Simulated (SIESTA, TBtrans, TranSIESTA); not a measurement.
# Transport through Ir(111) with the stacking steps - + -, part 3 of 3

A study of how the conductance of Ir(111) with the stacking steps - + - changes with the level of theory. The current runs along the third cell vector; the first and last atoms are layers of the leads.

SIESTA 5.4.2, TranSIESTA 5.4.2 and TBtrans 5.4.2; PBE, numerical atomic orbitals (DZP), PseudoDojo norm-conserving files converted to PSML; other levels are named step by step (the session's first sound run).

So far, transmission at the Fermi level: 1.30 in steps 4, 6 and 8.

### Step 10. T(E) at 0 V, case periodic cell

This step: PBE, numerical atomic orbitals (DZP), PseudoDojo norm-conserving files converted to PSML; Hamiltonian of the periodic cell between leads' self-energies (TBtrans 5.4.2).

TBT.fdf reads:

```
TS.Voltage 0 eV
TBT.HS DEV.TSHS
%block TBT.k
  18 0 0 0.0
  0 18 0 0.0
  0 0 1 0.0
%endblock TBT.k
%block TBT.Contour.line
  from -1.02 eV to 1.02 eV
  delta 0.04 eV
  method mid-rule
%endblock TBT.Contour.line
TBT.T.Bulk true
TBT.DOS.Gf true
TBT.T.Eig 0
TBT.Elecs.Eta 0.0001 eV
%include DEV.fdf
```

On the command line:

```
$ OMP_NUM_THREADS=1 mpirun -n 4 tbtrans TBT.fdf > periodic.tbt0.out
```

Log:

```text
[set-up: chosen lines alone; mixer, timer, moment and ruler lines and repeats of a warning are left out throughout]
                           *  WELCOME TO TBtrans  *
reinit: Reading from file TBT.fdf
reinit: System Label: DEV
tbt: Number of transport k-points = 164
tbt: Electronic temperature (reference)             =  300.0000 K
tbt: No applied bias
tbt:           >> Electrodes <<
tbt: >> Left
tbt:   Chemical shift                               =    0.000000 eV
tbt:   Electronic temperature                       =  300.000000 K
[...]
tbt:   Electronic temperature                       =  300.000000 K
tbt:   Electrode self-energy imaginary Eta          =  0.1000E-03 eV
ts:              >> TBtrans contour <<
 Left principal cell is perfect!
 Right principal cell is perfect!
Region (10): [A]-device
  [ 4 -- 13 ]
  [ 1 -- 3 ]
  [ 4 -- 5 ]
  [ 14 -- 16 ]
  [ 12 -- 13 ]
Region (6): [TRI] device region
tbt: [memory] sum of electrode and sparse: 8.736 MB
tbt: Estimated file size of DEV.TBT.nc: 9.805 MB
[...]
Currents (ensure entire Fermi function window):
Left -> Right, V [V] / I [A]:  0.00000     V /  0.00000     A
Left -> Right, V [V] / P [W]:  0.00000     V /  0.00000     W
```

It took 59 s on 4 MPI ranks of Arm Neoverse V1, shared host; peak memory 0.22 GiB.

One spin. The transmission by energy, zero at the Fermi level:

```tsv
energy (eV)	transmission
-1.000	0.980
-0.880	1.04
-0.760	1.07
-0.640	1.08
-0.520	1.07
-0.400	1.14
-0.280	1.13
-0.160	1.10
-0.040	1.27
0.000	1.29
0.040	1.35
0.160	1.40
0.280	1.40
0.400	1.45
0.440	1.52
0.520	1.41
0.640	1.35
0.760	1.24
0.880	0.991
1.000	0.746
```

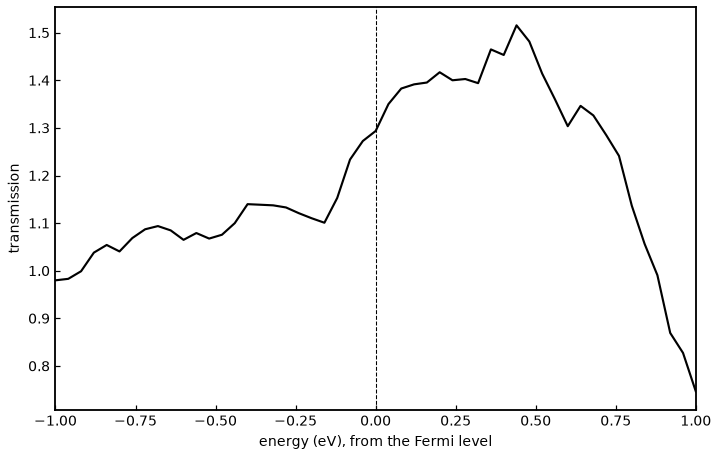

Transmission against energy.

The conductance is 1.30 G0, within 0.5 % of that of the case PBE, DZP. Per area that is a resistance of 6.4e-4 Ω µm², or 0.135 fΩ m² once the contact resistance of the lead's 1.650 channels (thermal mean) is taken off.

### Step 11. The junction at zero bias, case basis SZP

This step: PBE, numerical atomic orbitals (SZP), PseudoDojo norm-conserving files converted to PSML; open system by non-equilibrium Green functions (TranSIESTA 5.4.2).

Changed here: basis SZP. A smaller basis is cheaper as a rule and a larger one more complete; the conductance shows what that is worth. The electrode was run again at this level first.

DEV.fdf reads:

```
SystemLabel DEV
NumberOfAtoms 16
NumberOfSpecies 1
%block ChemicalSpeciesLabel
  1 77 Ir
%endblock ChemicalSpeciesLabel
LatticeConstant 1.0 Ang
%block LatticeVectors
  2.736503 0.000000 0.000000
  1.368252 2.369881 0.000000
  0.000000 0.000000 35.749529
%endblock LatticeVectors
AtomicCoordinatesFormat Ang
%block AtomicCoordinatesAndAtomicSpecies
  0.000000 0.000000 1.117173 1
  1.368252 0.789960 3.351518 1
  2.736503 1.579921 5.585864 1
  0.000000 0.000000 7.820209 1
  1.368252 0.789960 10.054555 1
  2.736503 1.579921 12.288900 1
  1.368252 0.789960 14.523246 1
  2.736503 1.579921 16.757592 1
  1.368252 0.789960 18.991937 1
  2.736503 1.579921 21.226283 1
  0.000000 0.000000 23.460628 1
  1.368252 0.789960 25.694974 1
  2.736503 1.579921 27.929319 1
  0.000000 0.000000 30.163665 1
  1.368252 0.789960 32.398010 1
  2.736503 1.579921 34.632356 1
%endblock AtomicCoordinatesAndAtomicSpecies
XC.Functional GGA
XC.Authors PBE
PAO.BasisSize SZP
PAO.EnergyShift 0.01 Ry
PAO.SplitNorm 0.15
Mesh.Cutoff 300 Ry
ElectronicTemperature 300 K
Spin non-polarized
MaxSCFIterations 200
SCF.MustConverge true
SCF.DM.Tolerance 0.002
SCF.H.Tolerance 0.03 eV
TS.SCF.DM.Tolerance 0.0001
TS.SCF.H.Tolerance 2.205e-04 Ry
SCF.Mixer.Method Pulay
SCF.Mixer.Weight 0.05
SCF.Mixer.History 10
WriteMullikenPop 1
%block kgrid.MonkhorstPack
  10 0 0 0.0
  0 10 0 0.0
  0 0 2 0.0
%endblock kgrid.MonkhorstPack
%block TS.Elecs
  Left
  Right
%endblock TS.Elecs
%block TS.Elec.Left
  HS ELEC.TSHS
  DM-init bulk
  chemical-potential Left
  semi-inf-direction -A3
  electrode-position 1
  bulk true
  Eta 0.0001 eV
  Out-of-core true
  tbt.Out-of-core false
%endblock TS.Elec.Left
%block TS.Elec.Right
  HS ELEC.TSHS
  DM-init bulk
  chemical-potential Right
  semi-inf-direction +A3
  electrode-position end -1
  bulk true
  Eta 0.0001 eV
  Out-of-core true
  tbt.Out-of-core false
%endblock TS.Elec.Right
%block TS.ChemPots
  Left
  Right
%endblock TS.ChemPots
%block TS.ChemPot.Left
  mu V/2
  contour.eq
    begin
      C-Left
      T-Left
    end
%endblock TS.ChemPot.Left
%block TS.Contour.C-Left
  part circle
  from -120.0 eV + V/2 to -10 kT + V/2
  points 40
  method g-legendre
%endblock TS.Contour.C-Left
%block TS.Contour.T-Left
  part tail
  from prev to inf
  points 10
  method g-fermi
%endblock TS.Contour.T-Left
%block TS.ChemPot.Right
  mu -V/2
  contour.eq
    begin
      C-Right
      T-Right
    end
%endblock TS.ChemPot.Right
%block TS.Contour.C-Right
  part circle
  from -120.0 eV - V/2 to -10 kT - V/2
  points 40
  method g-legendre
%endblock TS.Contour.C-Right
%block TS.Contour.T-Right
  part tail
  from prev to inf
  points 10
  method g-fermi
%endblock TS.Contour.T-Right
TS.Elecs.Neglect.Principal true
TS.Contours.Eq.Pole 2.5 eV
%block TS.Contours.nEq
  neq
%endblock TS.Contours.nEq
%block TS.Contour.nEq.neq
  part line
  from -|V|/2 - 5 kT to |V|/2 + 5 kT
  delta 0.02 eV
  method mid-rule
%endblock TS.Contour.nEq.neq
Diag.ParallelOverK true
SaveElectrostaticPotential true
DM.UseSaveDM true
SolutionMethod transiesta
TS.Voltage 0 eV
TS.SCF.dQ.Converge false
TS.Contours.nEq.Eta 0.005 eV
```

On the command line:

```
$ OMP_NUM_THREADS=1 mpirun -n 4 siesta DEV.fdf > szp.scf0.out
```

Log:

```text
[...]
initatomlists: Number of atoms, orbitals, and projectors:     16   208   512
siesta: k-grid: Number of k-points = 116
ts: Voltage                                         =    0.0000 Volts
Attempting to read DM, EDM from TSDE file... Failed...
Attempting to read DM from file... Failed...
InitMesh: MESH = 30 x 30 x 384 = 345600
[...]
iscf     Eharris(eV)        E_KS(eV)     FreeEng(eV)     dDmax    Ef(eV) dHmax(eV)
[...]
ts-scf:   11   -56336.421509   -56336.421885   -56336.421885  0.000106 -2.060553  0.019356
[...]
ts-scf:   13   -56336.424973   -56336.424280   -56336.424280  0.000112 -2.060553  0.002037
ts-q:   169.255    50.255     0.745    50.255     0.745  0.353E-04
ts-scf:   14   -56336.425213   -56336.424743   -56336.424743  0.000016 -2.060553  0.002159
[...]
SCF Convergence by DM+H criterion
max |DM_out - DM_in|         :     0.0000162952
max |H_out - H_in|      (eV) :     0.0021593985
     Q(TS) - Q(dev)          :     0.0000353108
SCF cycle converged after 14 iterations
Total charge                  [Q]  :    272.00004
Excess charge                [dQ]  :  3.53108E-05
siesta:         Total =  -50104.721441
siesta:         Fermi =      -2.060553
Job completed
```

Run time: 66 s. Hardware: 4 MPI ranks; peak memory 0.83 GiB.

The open region is not held to a fixed charge; it ends 3.5e-5 electron over neutrality, which is small.

### Step 12. Transmission at zero bias, case basis SZP

This step: PBE, numerical atomic orbitals (SZP), PseudoDojo norm-conserving files converted to PSML; open system by non-equilibrium Green functions (TBtrans 5.4.2).

Edit TBT.fdf of step 10 so:

```diff
@@ -1,3 +1,2 @@
 TS.Voltage 0 eV
-TBT.HS DEV.TSHS
 %block TBT.k
```

On the command line:

```
$ OMP_NUM_THREADS=1 mpirun -n 4 tbtrans TBT.fdf > szp.tbt0.out
```

Log:

```text
[set-up: chosen lines alone; mixer, timer, moment and ruler lines and repeats of a warning are left out throughout]
                           *  WELCOME TO TBtrans  *
reinit: Reading from file TBT.fdf
reinit: System Label: DEV
tbt: Number of transport k-points = 164
tbt: Electronic temperature (reference)             =  300.0000 K
tbt: No applied bias
tbt:           >> Electrodes <<
tbt: >> Left
tbt:   Chemical shift                               =    0.000000 eV
tbt:   Electronic temperature                       =  300.000000 K
[...]
tbt:   Electronic temperature                       =  300.000000 K
tbt:   Electrode self-energy imaginary Eta          =  0.1000E-03 eV
ts:              >> TBtrans contour <<
 Left principal cell is perfect!
 Right principal cell is perfect!
Region (10): [A]-device
  [ 4 -- 13 ]
  [ 1 -- 3 ]
  [ 4 -- 5 ]
  [ 14 -- 16 ]
  [ 12 -- 13 ]
Region (6): [TRI] device region
tbt: [memory] sum of electrode and sparse: 4.173 MB
tbt: Estimated file size of DEV.TBT.nc: 6.741 MB
[...]
Currents (ensure entire Fermi function window):
Left -> Right, V [V] / I [A]:  0.00000     V /  0.00000     A
Left -> Right, V [V] / P [W]:  0.00000     V /  0.00000     W
```

The job ended after 24 s (4 MPI ranks; peak memory 0.22 GiB).

One spin. Transmission against energy, zero at the Fermi level:

```tsv
energy (eV)	transmission
-1.000	0.973
-0.920	0.997
-0.800	1.01
-0.720	1.06
-0.600	1.06
-0.520	1.05
-0.400	1.16
-0.320	1.13
-0.200	1.10
-0.120	1.15
0.000	1.28
0.120	1.37
0.200	1.41
0.320	1.38
0.400	1.44
0.480	1.43
0.600	1.26
0.720	1.28
0.800	1.13
0.880	0.971
1.000	0.764
```

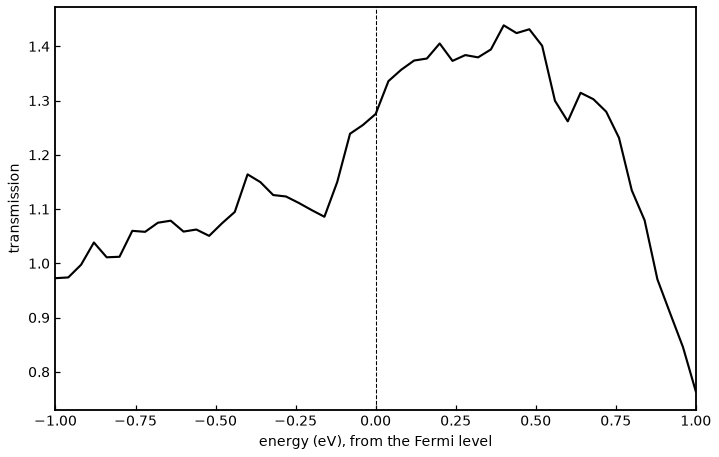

Transmission against energy.

The conductance is 1.29 G0, 1.4 % under that of the case PBE, DZP. Per area that is a resistance of 6.5e-4 Ω µm², or 0.144 fΩ m² once the contact resistance of the lead's 1.653 channels (thermal mean) is taken off.

### Step 13. The ladder of levels

This step: transmission of one junction over levels of basis, functional and code, with cost (SIESTA post-processed).

The levels are set side by side. They share one geometry, unless a row names other leads, so they differ by the settings that each row names.

Times from shared hosts. Ladder, by row:

```tsv
level	program	T at E_F, sum over listed spins	conductance (G0)	r.m.s. of T(E) from the first row	core-minutes, all zero-bias steps
PBE, DZP	TBtrans	1.303	1.305	0	14.7
basis TZP	TBtrans	1.303	1.304	0.005872	30.01
two zetas on s and p semicore shells	TBtrans	1.299	1.302	0.01164	22.83
periodic cell	TBtrans	1.294	1.302	0.00553	12.81
basis SZP	TBtrans	1.275	1.287	0.02554	6.44
```

1e-10 stands for smaller values and for energies where a level's lead has no channel. Transmission against energy, zero at the Fermi level:

```tsv
energy (eV)	PBE, DZP	basis TZP	two zetas on s and p semicore shells	periodic cell	basis SZP
-1.0000	0.978	0.971	0.974	0.980	0.973
-0.7600	1.07	1.07	1.07	1.07	1.06
-0.5200	1.07	1.07	1.06	1.07	1.05
-0.2400	1.12	1.12	1.12	1.12	1.11
0.0000	1.30	1.30	1.30	1.29	1.28
0.2400	1.40	1.40	1.39	1.40	1.37
0.4400	1.51	1.51	1.51	1.52	1.42
0.4800	1.48	1.48	1.47	1.48	1.43
0.7600	1.23	1.23	1.24	1.24	1.23
1.0000	0.738	0.745	0.765	0.746	0.764
```

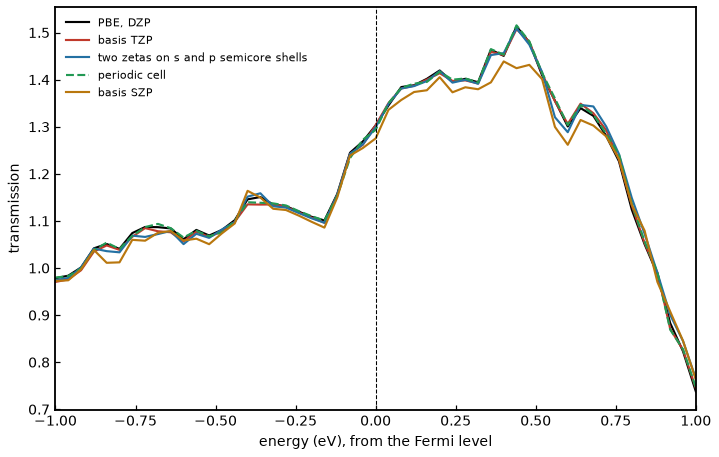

Transmission, plotted against energy.

### Step 14. Self-consistent junction, 0 V

This step: PBE, numerical atomic orbitals (DZP), PseudoDojo norm-conserving files converted to PSML; open system by non-equilibrium Green functions (TranSIESTA 5.4.2).

 The transverse mesh named in this case acts in the transmission step alone.

Edit DEV.fdf of step 11 so:

```diff
@@ -33,3 +33,3 @@
 XC.Authors PBE
-PAO.BasisSize SZP
+PAO.BasisSize DZP
 PAO.EnergyShift 0.01 Ry
@@ -46,4 +46,4 @@
 SCF.Mixer.Method Pulay
-SCF.Mixer.Weight 0.05
-SCF.Mixer.History 10
+SCF.Mixer.Weight 0.2
+SCF.Mixer.History 6
 WriteMullikenPop 1
```

On the command line:

```
$ OMP_NUM_THREADS=1 mpirun -n 4 siesta DEV.fdf > dzp.v0.scf0.out
```

Log:

```text
[set-up: chosen lines alone; mixer, timer, moment and ruler lines and repeats of a warning are left out throughout]
                           *  WELCOME TO SIESTA  *
reinit: Reading from file DEV.fdf
reinit: System Label: DEV
Semicore shell(s) with  8 electrons included in the valence for Ir
# WARNING: This information might be incomplete!
siesta: System type = bulk
initatomlists: Number of atoms, orbitals, and projectors:     16   304   512
redata: Spin configuration                          = none
redata: Mesh Cutoff                                 =   300.0000 Ry
redata: Max. number of SCF Iter                     =      200
Total number of electrons:   272.000000
siesta: k-grid: Number of k-points = 116
Electrode: Left has very few k-points in the semi-infinite direction, at least 20 is recommended.
ts: Voltage                                         =    0.0000 Volts
ts: Electronic temperature                          =  300.000000 K
ts: Solution method                                 =    BTD
ts:           >> Electrodes <<
ts: >> Left
ts:   Semi-infinite direction for electrode         = negative wrt. E3
ts:   Chemical shift                                =    0.000000 eV
ts:   Electronic temperature                        =  300.000000 K
ts:   Bulk H, S in electrode region                 =    T
ts: >> Right
ts:   Semi-infinite direction for electrode         = positive wrt. E3
ts:   Chemical shift                                =    0.000000 eV
ts:   Electronic temperature                        =  300.000000 K
ts:   Bulk H, S in electrode region                 =    T
ts:            >> Residual contour <<
ts:    Number of poles                              =   16
ts:          >> Equilibrium contour <<
 Left principal cell is perfect!
 Right principal cell is perfect!
Attempting to read DM, EDM from TSDE file... Failed...
Attempting to read DM from file... Failed...
transiesta: Initialization run using siesta
InitMesh: MESH = 30 x 30 x 384 = 345600
InitMesh: Mesh cutoff (required, used) =   300.000   318.877 Ry
[...]
iscf     Eharris(eV)        E_KS(eV)     FreeEng(eV)     dDmax    Ef(eV) dHmax(eV)
   scf:    1   -50387.446142   -50086.348544   -50086.378625  1.848953  0.798150 55.449879
   scf:    2    -4239.671045   -34983.810136   -34983.839286  2.024748 -3.577322**********
   scf:    3   -45705.284126   -49710.516166   -49710.555182  2.141194  0.200680289.337951
   scf:    4   -49391.889706   -49612.984183   -49613.016179  0.234676  0.105161399.309428
   scf:    5   -49006.566875   -49848.913522   -49848.940916  0.478380 -1.831305253.961286
[... further lines left out ...]
   scf:  196   -48856.762743   -48528.505822   -48528.547906  1.472074 -2.281477699.733015
   scf:  197   -37567.082711   -44511.968047   -44511.993004  2.329371 -0.619284984.862174
   scf:  198   -48254.930223   -49648.213955   -49648.251148  2.812591 -2.082553236.615232
   scf:  199   -46364.231586   -48970.871892   -48970.898946  1.348600 -1.878112323.166016
   scf:  200   -41224.847087   -47351.474642   -47351.510427  2.658324 -1.702075463.731712
SCF_NOT_CONV: SCF did not converge in maximum number of steps (required).
[...]
Stopping Program from Node:    0
```

Wall time 15 min (4 MPI ranks); peak memory 0.95 GiB.

No converged result was reached; the numbers in the log don't describe the system.

The cycle did not settle within its cap; gentler mixing or a higher electronic temperature are the usual first tries.

### Step 15. Outcome

```json
{"conductance, PBE, DZP": "1.30 G₀", "conductance, basis TZP": "1.30 G₀", "conductance, two zetas on s and p semicore shells": "1.30 G₀", "conductance, periodic cell": "1.30 G₀", "conductance, basis SZP": "1.29 G₀"}
```

The conductance is 1.30 G0 by PBE, DZP and spans 1.29 (basis SZP) to 1.30 G0 (PBE, DZP) over the 5 levels of the ladder counted here; side tests aren't counted. So the choice hardly matters here. In the case PBE, DZP the junction passes 79 % of what the lead's channels allow. Among rungs that give a conductance the cost spans 6.4 to 30 core-minutes on shared hosts, where costs within about 30 % count as alike and the number of cycles enters too; among the ladder's rungs the cheapest within 10 % of the conductance by PBE, DZP is basis SZP, a match at the Fermi level that need not hold over the whole curve. The geometry stands as built, unrelaxed. The transverse mesh and the energy step were not refined, so the conductance is not shown to be converged. TranSIESTA warns that the electrodes have fewer than the 20 k-points along the current that it recommends. Spin-orbit coupling is left out. Of the session's 18 records, 5 are not shown: repeated electrode runs and relaxations, cycles of the same form as earlier ones, some side tests of settings, or summaries that rest on unsound runs.

[Logs are printed without paths, hosts, clocks, repeated set-up lines and the standing remarks that a program may print on its own settings, such as how far it seeks lower states.]

[Hosts, paths, dates, database ids (printed as entryN), source tags and the programs' standing remarks are cut or masked in the printed files.]

[The hand estimate by Mott's formula is printed only where it lies within 25 % of the full integral.]
